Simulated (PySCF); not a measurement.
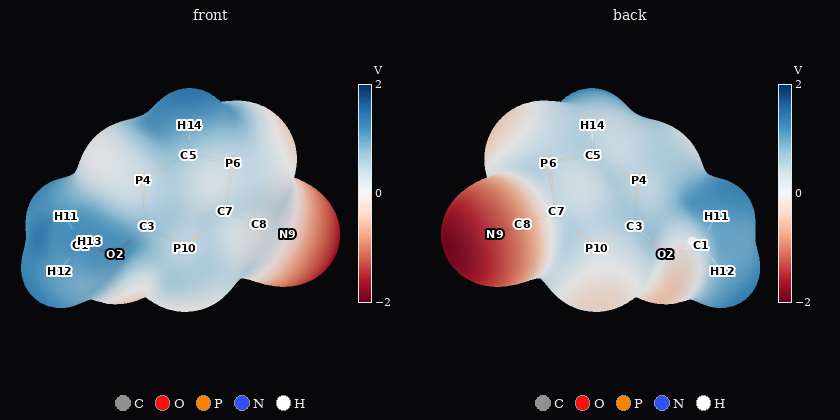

The picture shows: C5H4NOP3. The electrostatic potential painted on the density surface at 0.002 e/bohr³, seen from the front and from behind; the colour scale runs from red (negative) to blue (positive).

Geometry: GFN2-xTB.

Theory: PySCF 2.14.0, B3LYP/def2-SVPD, SCF density, gas phase.

```xyz
14

C    -2.7499   -0.7368   -0.7063
O    -1.4104   -1.1355   -0.8257
C    -0.4510   -0.3475   -0.2677
P    -0.9221    1.1258    0.5530
C     0.5706    1.8115    1.0985
P     2.2423    1.3994    1.0316
C     2.2837   -0.1236    0.1541
C     3.5937   -0.6285    0.0183
N     4.6655   -1.0292   -0.0793
P     1.0800   -1.1517   -0.5823
H    -2.9147    0.2351   -1.1859
H    -3.3423   -1.5012   -1.2056
H    -3.0459   -0.6656    0.3473
H     0.3997    2.7472    1.6278
```

> Describe the electrostatic potential map.

The most negative region (about −1.9 V, or −44 kcal/mol for a unit charge) lies over N9, the most positive (about +1.4 V, or +32 kcal/mol for a unit charge) over C1 and H14. N9 is a likely acceptor of a hydrogen bond.

Cost: the TDDFT B3LYP/def2-SVPD run behind this (14 atoms in its input) took 57 s on one thread of Arm Neoverse V2, with a peak memory of 1.1 GiB. The host was shared with other jobs.
